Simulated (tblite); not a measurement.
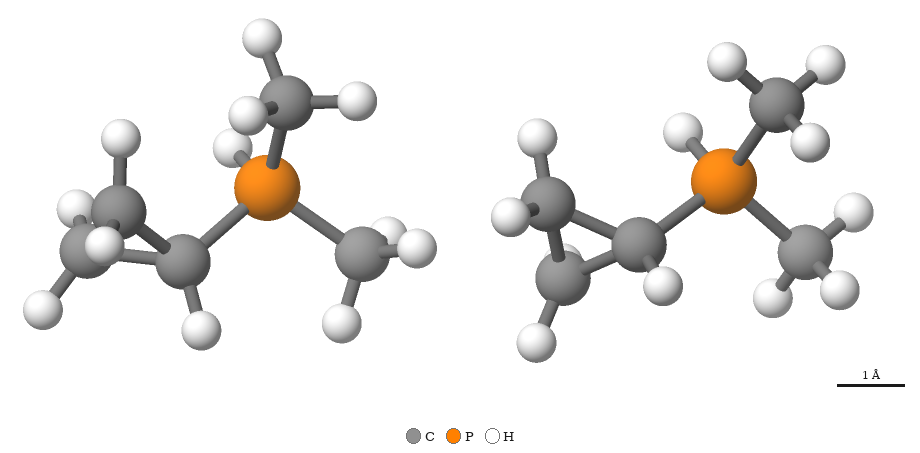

Two geometries of C$_{5}$H$_{12}$P (charge +1), drawn at one scale. One is the start of a relaxation, the other its converged end. Style: ball-and-stick. Shown at a tilt.

These are results of GFN2-xTB geometry optimisation, gas phase in tblite 0.8.0, not measurements. 

> Which of the two is the end point?

The right one is the relaxed one. After 150 geometry steps the energy has fallen by 0.585 eV. The atom that moves furthest after the best rigid fit is an H atom (1.59 Å). By element the largest moves are H 1.59 Å, C 0.62 Å, P 0.26 Å. Near-neighbour distances that change, for instance: H–P 1.408 → 1.380 Å, C–H 1.107 → 1.081 Å, C–C 1.508 → 1.488 Å, C–P 1.809 → 1.793 Å. Among the angles between lasting bonds that change: P–C–C 110.9° → 118.0°, P–C–H 118.9° → 114.0°, P–C–H 114.0° → 109.1°. Groups turn about C–P by about 55°, C–P by about 55°, C–P by about 40°.

Timing: the GFN2-xTB geometry optimisation behind this (18 atoms in its input) took 0.76 s of wall time on one thread of Arm Neoverse V2, with a peak memory of 0.18 GiB. The host was shared, so the time is rough.
